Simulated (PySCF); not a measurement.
```xyz
17

O     0.9179    1.8486   -2.2824
C     0.8014    1.8237   -1.0854
Si    0.5647    0.1941   -0.0704
P     2.5762   -0.5324    0.6570
C    -0.4600   -1.1212   -1.0027
C    -1.7121   -1.2259   -0.1851
C    -1.8304   -0.5144    0.9220
C    -0.7078    0.3837    1.3472
H     0.9008    2.7688   -0.5081
H     3.0080    0.7264    1.0488
H     3.1832   -0.4172   -0.5832
H    -0.6977   -0.8345   -2.0279
H     0.0349   -2.0926   -1.0557
H    -2.4899   -1.8902   -0.5323
H    -2.7113   -0.5562    1.5455
H    -0.3115    0.0507    2.3077
H    -1.0733    1.4006    1.4949
```

Geometry: GFN2-xTB.

These are results of PBE0/def2-SVPD, SCF density, gas phase in PySCF, not measurements.

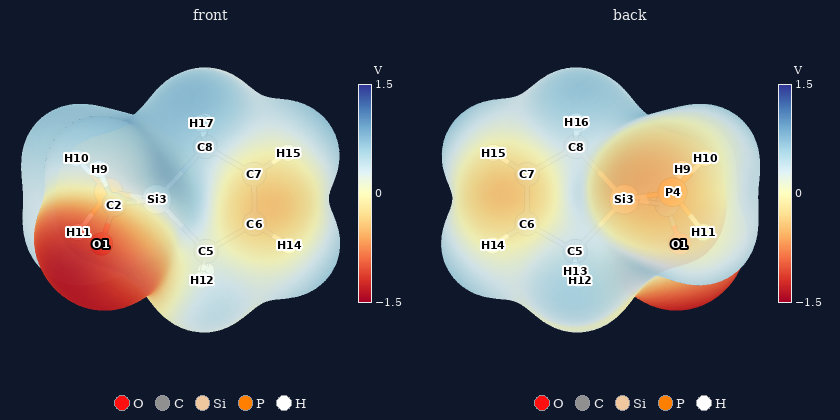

C5H9OPSi. The molecular electrostatic potential painted on the density surface at 0.001 e/bohr³, seen from the front and from behind; red is negative and blue positive.

**Which sites attract a positive test charge, and which a negative one?**

A positive charge is drawn to the negative regions and a negative charge to the positive ones. The most negative region (about −1.4 V, or −32 kcal/mol for a unit charge) lies over O1, the most positive (about +1.0 V, or +23 kcal/mol for a unit charge) over Si3. O1 is a likely acceptor of a hydrogen bond.

Run time: the TDDFT PBE0/def2-SVPD run behind this (17 atoms in its input) took 2 min of wall time on one thread of Arm Neoverse N1, with a peak memory of 0.97 GiB. The host was shared with other jobs.
